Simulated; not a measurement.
# Relaxation around As on the Ga site in GaAs

As on the Ga site in GaAs, a crystal with space group F4̄3m: neutral, in a supercell of 54 atoms whose total spin moment was set to 2 μB. The atoms were relaxed with r²SCAN.

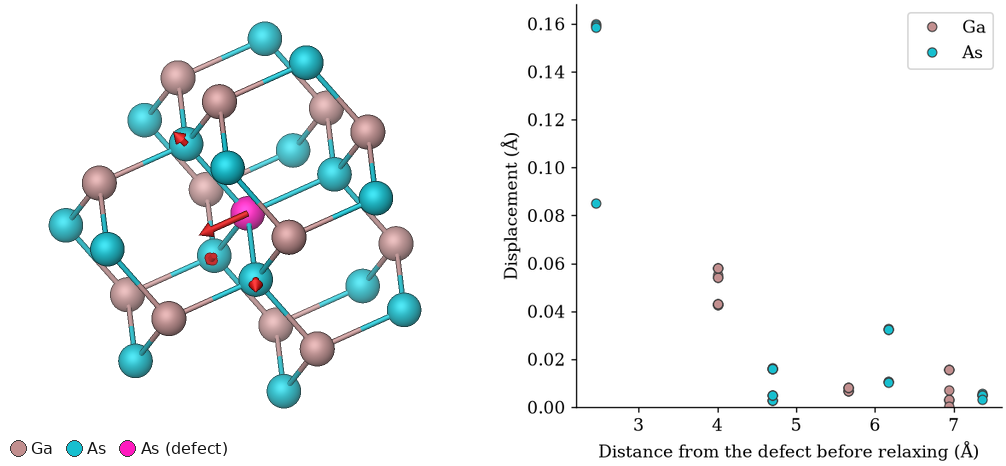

Left: the surroundings of the defect before relaxing, with arrows 3 times as long as the displacements. Right: how far each other atom moves.

The nearest neighbours of the As atom are four As. Their distance from it grows from 2.45 to 2.58 Å on average. They don't all do so alike: afterwards they lie between 2.49 and 2.83 Å away. As itself leaves the site's centre by 0.46 Å. The largest displacement of another atom is 0.16 Å; beyond 6.0 Å, half the shortest distance between a defect and its periodic image, no atom moves by more than 0.04 Å.

The run (relaxation of atoms, r2SCAN, spin-polarised, Ga13As14, 54 atoms, k-mesh 2×2×2, cutoff 500 eV) took 66 s on 1 × NVIDIA H100 80GB HBM3 with 6 threads of AMD EPYC 7R13 (Zen 3), shared host.
